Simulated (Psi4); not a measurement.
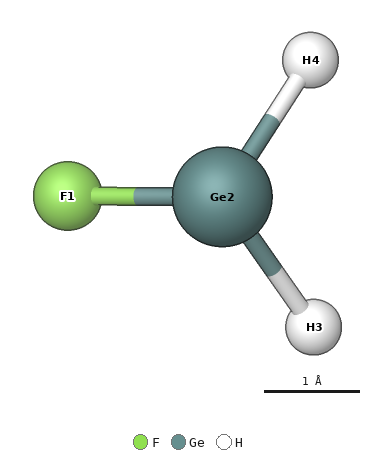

Fig. 1: The structure (ball-and-stick view, seen on its broad side; atoms are numbered from 1 in the order of the input). Sticks mark near contacts.

# GeH2F (charge −1): single-point calculation (part 1 of 2)

GeH2F, charge −1, computed with HF/CBS, RHF (Psi4 1.11).

The geometry comes from this level: GFN2-xTB.

### What the program printed
```
Psi4 1.11 release

  //>>>>>>>>>>>>>>>>>>>>>>>>>>>>>>>>>>>//
  //          CBS Computations         //
  //<<<<<<<<<<<<<<<<<<<<<<<<<<<<<<<<<<<//

    -----------------------------------------------------------------------
                               Psi4 1.11 release

    h
    h
    h

    -----------------------------------------------------------------------

    Memory:     1.5 GiB
    Threads:    1
                ecpint, einsums, f̶o̶r̶t̶e̶, gauxc, gcp, g̶d̶m̶a̶, geometric, g̶p̶u̶_̶d̶f̶c̶c̶,
                i̶n̶t̶e̶g̶r̶a̶t̶o̶r̶x̶x̶, i̶p̶i̶, libefp, m̶d̶i̶, m̶p̶2̶d̶, m̶r̶c̶c̶, ooo,
                o̶p̶e̶n̶f̶e̶r̶m̶i̶o̶n̶p̶s̶i̶4̶, pcmsolver, p̶s̶i̶4̶f̶o̶c̶k̶c̶i̶, p̶s̶i̶x̶a̶s̶,
                p̶y̶e̶i̶n̶s̶u̶m̶s̶, r̶e̶s̶p̶, s̶i̶m̶i̶n̶t̶, s̶n̶s̶m̶p̶2̶,
                v̶2̶r̶d̶m̶_̶c̶a̶s̶s̶c̶f̶

   => Loading Basis Set <=

    Name: AUG-CC-PVQZ
    Role: ORBITAL
    Keyword: BASIS

         ---------------------------------------------------------
                                   SCF
                              RHF Reference
                        1 Threads,   1525 MiB Core
         ---------------------------------------------------------

  ==> Geometry <==

    Molecular point group: c1
    Full point group: C1

    Geometry (in Bohr), charge = -1, multiplicity = 1:

       Center              X                  Y                   Z               Mass
    ------------   -----------------  -----------------  -----------------  -----------------
         F           -0.672601051600    -0.267697069028     2.857290308076    18.998403162730
         GE           0.211885261420     0.019654685609    -0.694071999497    73.921177761000
         H           -3.201451449949    -0.086869176083    -2.073250817639     1.007825032230
         H            0.339385083105     3.691581519986    -0.880965913304     1.007825032230

  Running in c1 symmetry.

  Rotational constants: A =      2.28533  B =      0.27477  C =      0.27214 [cm^-1]
  Rotational constants: A =  68512.46176  B =   8237.35480  C =   8158.59512 [MHz]
  Nuclear repulsion =   99.273752697918269

  Charge       = -1
  Multiplicity = 1
  Electrons    = 44
  Nalpha       = 22
  Nbeta        = 22

  ==> Algorithm <==

  SCF Algorithm Type is DF.
  DIIS enabled.
  MOM disabled.
  Fractional occupation disabled.
  Guess Type is SAD.
  Energy threshold   = 1.00e-06
  Density threshold  = 1.00e-06
  Integral threshold = 1.00e-12

  ==> Primary Basis <==

  Basis Set: AUG-CC-PVQZ
    Blend: AUG-CC-PVQZ
    Number of shells: 73
    Number of basis functions: 265
    Number of Cartesian functions: 334
    Spherical Harmonics?: true
    Max angular momentum: 4

   => Loading Basis Set <=

    Name: (AUG-CC-PVQZ AUX)
    Role: JKFIT
    Keyword: DF_BASIS_SCF

  ==> Integral Setup <==

  DFHelper Memory: AOs need 0.311 GiB; user supplied 1.118 GiB.
  SCF_SUBTYPE=INCORE selected. In-core MEM_DF algorithm will be used.
  Using in-core AOs.

  ==> MemDFJK: Density-Fitted J/K Matrices <==

    J tasked:                   Yes
    K tasked:                   Yes
    wK tasked:                   No
    Memory [MiB]:              1144
    Algorithm:                 Core
    Schwarz Cutoff:           1E-12
    Mask sparsity (%):       1.4012
    Fitting Condition:        1E-10

   => Auxiliary Basis Set <=

  Basis Set: (AUG-CC-PVQZ AUX)
    Blend: AUG-CC-PVQZ-JKFIT
    Number of shells: 130
    Number of basis functions: 564
    Number of Cartesian functions: 771
    Spherical Harmonics?: true
    Max angular momentum: 5

  Minimum eigenvalue in the overlap matrix is 1.2993015897E-04.
  Reciprocal condition number of the overlap matrix is 1.6848550865E-05.
    Using symmetric orthogonalization.

  ==> Pre-Iterations <==

  SCF Guess: Superposition of Atomic Densities via on-the-fly atomic UHF (no occupation information).

   -------------------------
    Irrep   Nso     Nmo
   -------------------------
     A        265     265
   -------------------------
    Total     265     265
   -------------------------

  ==> Iterations <==

                           Total Energy        Delta E     RMS |[F,P]|

   @DF-RHF iter SAD: -2170.99106834932263   -2.17099e+03   0.00000e+00
   @DF-RHF iter   1: -2174.65302200887254   -3.66195e+00   8.99903e-03 DIIS/ADIIS
   @DF-RHF iter   2: -2175.22684523109092   -5.73823e-01   7.91737e-03 DIIS/ADIIS
   @DF-RHF iter   3: -2176.04553969986682   -8.18694e-01   3.07765e-04 DIIS/ADIIS
   @DF-RHF iter   4: -2176.05216707283444   -6.62737e-03   9.04622e-05 DIIS
   @DF-RHF iter   5: -2176.05290278291750   -7.35710e-04   4.22599e-05 DIIS
   @DF-RHF iter   6: -2176.05301068483595   -1.07902e-04   1.22918e-05 DIIS
   @DF-RHF iter   7: -2176.05303159039840   -2.09056e-05   2.36128e-06 DIIS
   @DF-RHF iter   8: -2176.05303227750892   -6.87111e-07   5.68688e-07 DIIS
  Energy and wave function converged.

  ==> Post-Iterations <==

    Orbital Energies [Eh]
    ---------------------

    Doubly Occupied:

       1A   -405.053370     2A    -51.955745     3A    -46.042793
       4A    -46.042528     5A    -46.041979     6A    -26.019261
       7A     -6.997354     8A     -4.970761     9A     -4.969832
      10A     -4.967509    11A     -1.449807    12A     -1.445736
      13A     -1.443059    14A     -1.441415    15A     -1.440196
      16A     -1.281181    17A     -0.469335    18A     -0.383590
      19A     -0.382152    20A     -0.325347    21A     -0.188592
      22A     -0.119141

    Virtual:

      23A      0.131238    24A      0.143448    25A      0.143925
      26A      0.152657    27A      0.165210    28A      0.234383
      29A      0.238482    30A      0.240518    31A      0.242805
      32A      0.251694    33A      0.260280    34A      0.264390
      35A      0.325658    36A      0.334497    37A      0.339689
      38A      0.349180    39A      0.362326    40A      0.388144
      41A      0.393855    42A      0.405558    43A      0.418665
      44A      0.440251    45A      0.444415    46A      0.451775
      47A      0.486638    48A      0.491753    49A      0.515697
      50A      0.516916    51A      0.531680    52A      0.535849
      53A      0.553367    54A      0.571466    55A      0.581736
      56A      0.587259    57A      0.622161    58A      0.636887
      59A      0.644419    60A      0.660233    61A      0.665367
      62A      0.715656    63A      0.776821    64A      0.792603
      65A      0.894630    66A      0.905611    67A      0.905952
      68A      0.934014    69A      0.939938    70A      0.952094
      71A      0.957933    72A      0.959337    73A      0.973210
      74A      0.985194    75A      0.989103    76A      0.995216
      77A      1.020541    78A      1.021643    79A      1.064230
      80A      1.115661    81A      1.129324    82A      1.141005
      83A      1.141966    84A      1.164652    85A      1.192554
      86A      1.196414    87A      1.203409    88A      1.231424
      89A      1.240708    90A      1.254049    91A      1.254159
      92A      1.305466    93A      1.320661    94A      1.345169
      95A      1.357824    96A      1.366168    97A      1.378723
      98A      1.396467    99A      1.400251   100A      1.431987
     101A      1.457188   102A      1.474279   103A      1.584067
     104A      1.597761   105A      1.664900   106A      1.684234
     107A      1.690473   108A      1.706049   109A      1.710934
     110A      1.731096   111A      1.784936   112A      1.798297
     113A      1.836889   114A      1.900906   115A      1.924223
     116A      1.970004   117A      2.037543   118A      2.073916
     119A      2.118312   120A      2.125872   121A      2.139800
     122A      2.143892   123A      2.186160   124A      2.202880
     125A      2.215082   126A      2.218250   127A      2.241360
     128A      2.274047   129A      2.283179   130A      2.329941
     131A      2.350703   132A      2.396198   133A      2.400039
     134A      2.428928   135A      2.502227   136A      2.516903
     137A      2.540160   138A      2.547063   139A      2.574459
     140A      2.631052   141A      2.641053   142A      2.674303
     143A      2.690047   144A      2.704264   145A      2.741265
     146A      2.749609   147A      2.783482   148A      2.783862
     149A      2.819689   150A      2.834576   151A      2.881000
     152A      2.884218   153A      2.894277   154A      2.895050
     155A      2.911214   156A      2.934447   157A      2.965636
     158A      2.973511   159A      2.999989   160A      3.019541
     161A      3.031323   162A      3.058609   163A      3.100509
     164A      3.185092   165A      3.199574   166A      3.229751
     167A      3.289130   168A      3.324353   169A      3.419462
     170A      3.458447   171A      3.468518   172A      3.599996
     173A      3.601723   174A      3.680846   175A      3.692473
     176A      3.700509   177A      3.729494   178A      3.830097
     179A      3.903915   180A      4.035718   181A      4.044692
     182A      4.488329   183A      4.982635   184A      4.982854
     185A      5.050618   186A      5.053204   187A      5.177360
     188A      5.206036   189A      5.326434   190A      5.350109
     191A      5.389989   192A      5.698141   193A      5.851629
     194A      5.858055   195A      5.951317   196A      6.046861
     197A      6.105512   198A      6.120237   199A      6.125078
     200A      6.131923   201A      6.196799   202A      6.199828
     203A      6.209422   204A      6.379096   205A      6.591235
     206A      6.614777   207A      6.858647   208A      6.876772
     209A      6.886178   210A      6.899964   211A      6.964435
     212A      6.990666   213A      7.009243   214A      7.012947
     215A      7.038865   216A      7.050370   217A      7.054330
     218A      7.109397   219A      7.181539   220A      7.209005
     221A      7.435280   222A      8.125131   223A      8.137187
     224A      8.575936   225A      8.600075   226A      8.613435
     227A      8.633944   228A      8.742179   229A      8.767133
     230A      8.785907   231A      8.786775   232A      8.876799
     233A      8.881675   234A      9.030017   235A      9.065907
     236A      9.145853   237A      9.157084   238A      9.521107
     239A      9.832902   240A      9.856422   241A     13.544531
     242A     13.546504   243A     13.942748   244A     13.942997
     245A     13.972392   246A     13.973459   247A     14.032223
     248A     14.044446   249A     14.055433   250A     14.185256
     251A     14.186607   252A     14.250899   253A     16.167604
     254A     16.172032   255A     16.280394   256A     16.318671
     257A     16.404466   258A     16.408987   259A     16.412866
     260A     17.068857   261A     17.097560   262A     17.279269
     263A     17.286432   264A     17.524120   265A     54.883747

    Final Occupation by Irrep:
              A
    DOCC [    22 ]
    NA   [    22 ]
    NB   [    22 ]

  @DF-RHF Final Energy: -2176.05303227750892

   => Energetics <=

    Nuclear Repulsion Energy =             99.2737526979182690
    One-Electron Energy =               -3243.7923236475407975
    Two-Electron Energy =                 968.4655386721140076
    Total Energy =                      -2176.0530322775084642

Computation Completed

Properties will be evaluated at   0.000000,   0.000000,   0.000000 [a0]

Properties computed using the SCF density matrix

 Multipole Moments:

 ------------------------------------------------------------------------------------
     Multipole            Electronic (a.u.)      Nuclear  (a.u.)        Total (a.u.)
 ------------------------------------------------------------------------------------

 L = 1.  Multiply by 2.5417464519 to convert [e a0] to [Debye]
 Dipole X            :          2.9134541           -2.1351475            0.7783067
 Dipole Y            :         -2.4780773            1.8243887           -0.6536887
 Dipole Z            :         -0.7749084            0.5510921           -0.2238163
 Magnitude           :                                                    1.0407516
```

Time and hardware: the Psi4 run behind this (4 atoms in its input) took 11 s of wall time on one thread of Intel Xeon 6975P-C (Granite Rapids). Command: `psi4 input.inp input.out -n 1`. The host was shared, so the time is rough.
